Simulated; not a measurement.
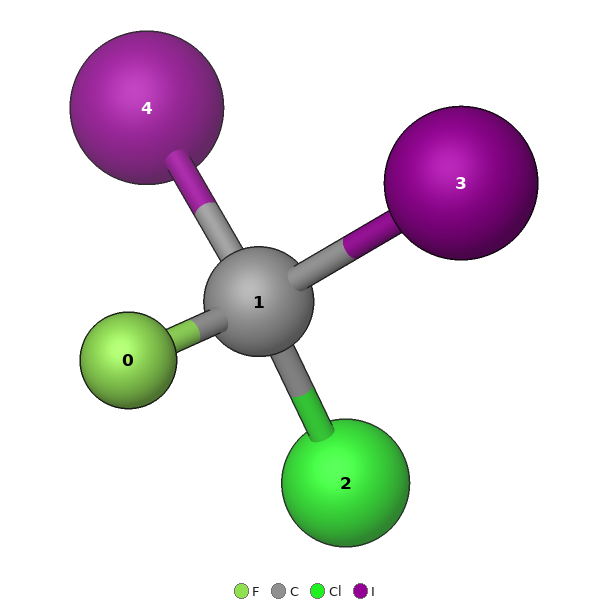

The structure as it stands in the input. Atoms are numbered from 0, in the order of the input.

The calculation was set up as follows.

```yaml
crystal:
  periodic: [false, false, false]
  atoms:
    - {symbol: F, position_ang: [1.205202, -0.732916, -0.405763]}
    - {symbol: C, position_ang: [0.102169, -0.109850, 0.020002]}
    - {symbol: Cl, position_ang: [-0.353774, -0.780924, 1.574482]}
    - {symbol: I, position_ang: [-1.454342, -0.440188, -1.433762]}
    - {symbol: I, position_ang: [0.550544, 1.990278, 0.203541]}
basis:
  gaussian: {orbitals: def2-SVP}
hamiltonian: {xc: {name: BLYP}, dispersion: d3bjatm}
md: {timestep: 0.5 fs, n_steps: 30, ensemble: nvt_nose_hoover, temperature: 1000, initial_velocities: maxwell_boltzmann, seed: 629}
```

Command:

```sh
dft run in.yaml --threads 4 --pin off --events-out ev --progress --plain --max-ram 10444MiB
```

Result (its end):

```
mean field -32466.62003959 eV, -1193.1262797893 hartree, gradient 2.0e-5 eV, S^2 0.000000; 1 other end points of the search recorded, 0 dependent functions left out
the calculation of the forces begins
reference -32466.62033696 eV, -1193.1262907177 hartree; 41, 41 occupied and 57, 57 virtual orbitals, 1133 factors
md step    30: t =    15.00 fs  T =  1124.7 K  F+E_penalty+E_count = -32467.10934756 eV  E_kin = 0.436118 eV  conserved = -32466.67261952 eV  (27 SCF iters)
Total energy: -32467.10964494 eV, -1193.1442724542 hartree
Atom 0 at     1.328105    -0.748331    -0.376483 Å, force    -0.658062     0.322523     0.218763 eV/Å
Atom 1 at     0.196447    -0.121950     0.035010 Å, force    -0.252592    -0.541208    -0.222163 eV/Å
Atom 2 at    -0.415024    -0.851822     1.564448 Å, force     0.469170     0.143323     0.110079 eV/Å
Atom 3 at    -1.498156    -0.474225    -1.449138 Å, force     0.322762     0.044630    -0.188210 eV/Å
Atom 4 at     0.584146     2.047572     0.215916 Å, force     0.118722     0.030731     0.081530 eV/Å
Dipole moment:    -0.038437     0.110203     0.042362 e Å
```

Self-consistency was reached.

Timing: the run behind this (5 atoms in its input) took 25 s of wall time on 4 threads of Arm Neoverse V2. The host was shared, and the program was a development build.
